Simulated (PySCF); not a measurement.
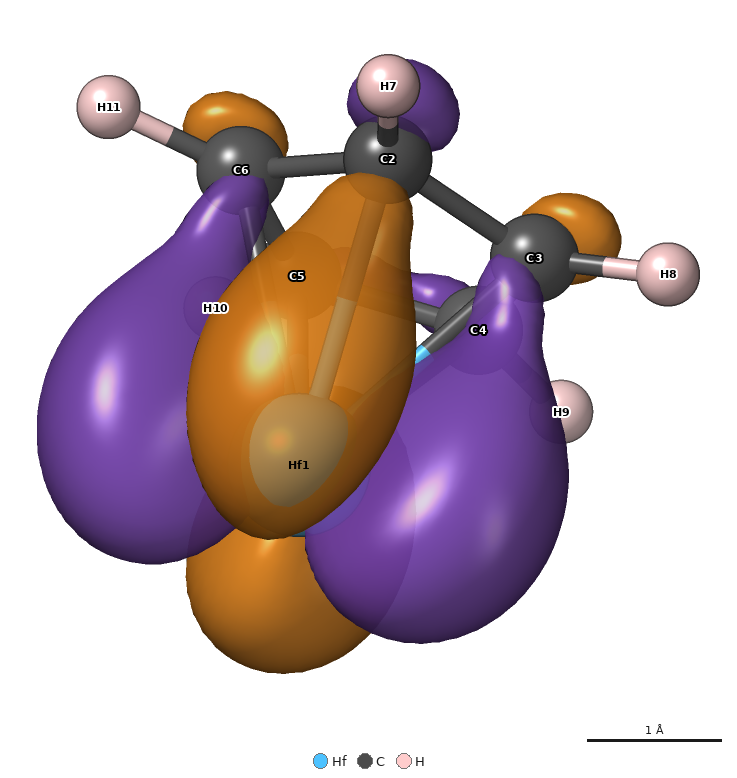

Figure 1: C5H5Hf (charge +3). One frontier orbital at ±0.1 Å⁻³ᐟ² (orange and purple are the two phases), seen at an oblique angle.

Core potentials replace the inner electrons of Hf.

All numbers below come from RKS PBE0, Hf def2-SVP with ECP60, C def2-SVP, H def2-SVP; non-relativistic Hamiltonian with scalar-relativistic core potentials where named; density fitting in PySCF.

Input

```
mol = gto.M(atom='''
Hf    -0.00000    -0.00000    -0.58499
C      1.21973    -0.00000     1.46102
C      0.37692     1.16003     1.46102
C     -0.98678     0.71694     1.46102
C     -0.98679    -0.71694     1.46102
C      0.37691    -1.16004     1.46102
H      2.32500    -0.00001     1.47330
H      0.71847     2.21121     1.47330
H     -1.88096     1.36661     1.47330
H     -1.88097    -1.36660     1.47330
H      0.71846    -2.21121     1.47330''',
    basis={'Hf': 'def2-SVP', 'C': 'def2-SVP', 'H': 'def2-SVP'},
    ecp={'Hf': 'def2-SVP'},
    charge=3, spin=0)
mf = dft.RKS(mol, xc='PBE0')
mf.grids.atom_grid = (75, 302)  # f atoms: at least (60, 302), unpruned
mf = mf.density_fit()  # Hf def2-universal-JKFIT, C def2-universal-JKFIT, H def2-universal-JKFIT
mf.conv_tol = 1e-09; mf.max_cycle = 55
mf.kernel(dm0)
```

Run with:

```sh
OMP_NUM_THREADS=2 python run.py
```

Which orbital is it: HOMO or LUMO?

Answer. The LUMO, at −20.14 eV. Its weight (Hirshfeld) is mainly on Hf1 (about 85 %).

Run time: the PySCF run behind this (11 atoms in its input) took 43 s of wall time on 2 threads of Arm Neoverse V1. The host was shared, so the time is rough.
